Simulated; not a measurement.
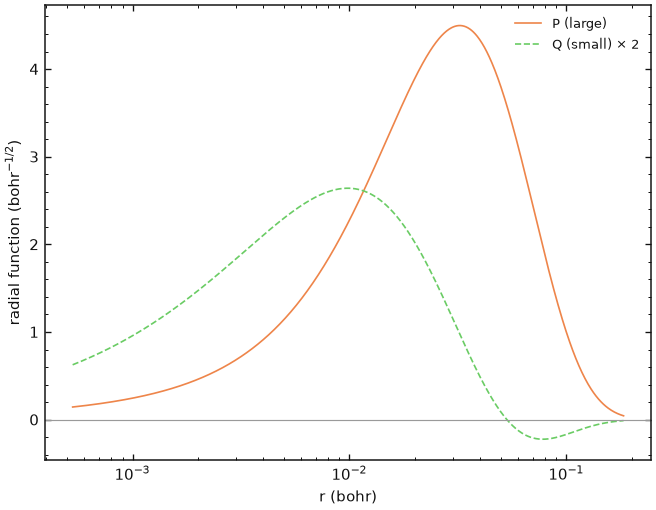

System: Am⁹¹⁺ (Z = 95, 4 electrons), configuration [He] 2s2. Level of theory: Dirac Kohn-Sham, LDA (Slater exchange, Perdew-Wang correlation), spin-unpolarised, spherical densities, point nucleus. Computed with the in-house radial solver.

The plot shows the large and small radial components of the 2p1/2 spinor.

**What does the plot show?**

The spinor has κ = 1: the large component has l = 1 and 0 radial nodes, the small one has l = 0. The small component carries 3.5 % of the norm; ⟨r⟩ = 0.0415 bohr and the eigenvalue is −34.67 keV.

Time and hardware: the run behind this took 0.04 s on one thread (processor not recorded).
